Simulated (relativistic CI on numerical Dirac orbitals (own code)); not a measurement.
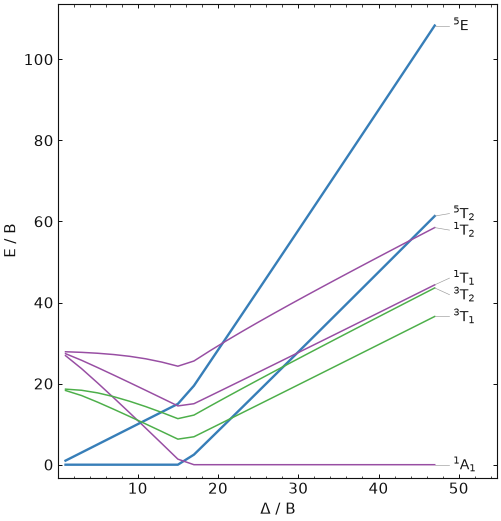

Term energies above the ground term against the cubic field splitting, with B = 850 cm⁻¹, C = 3,100 cm⁻¹. Parametric ligand-field model of a d shell (Racah B and C, crystal field, no spin-orbit coupling), computed by exact diagonalisation. Parity subscripts are left off.

Q: For which dⁿ configuration and site is this Tanabe–Sugano diagram drawn?

A: d⁶ in an octahedral field (d⁴ in a tetrahedral field gives the same diagram). The ground state changes: ⁵T₂ from Δ/B = 1.00, then ¹A₁ from Δ/B = 17.0. This is a change of spin, from S = 2.0 to S = 0.0, between Δ/B = 15.0 and Δ/B = 17.0. At Δ/B = 19.0 the lowest spin-allowed transitions from ¹A₁ go to ¹T₁ at 14,400 cm⁻¹ (693 nm), ¹T₂ at 23,900 cm⁻¹ (419 nm) and ¹E at 30,300 cm⁻¹ (330 nm).
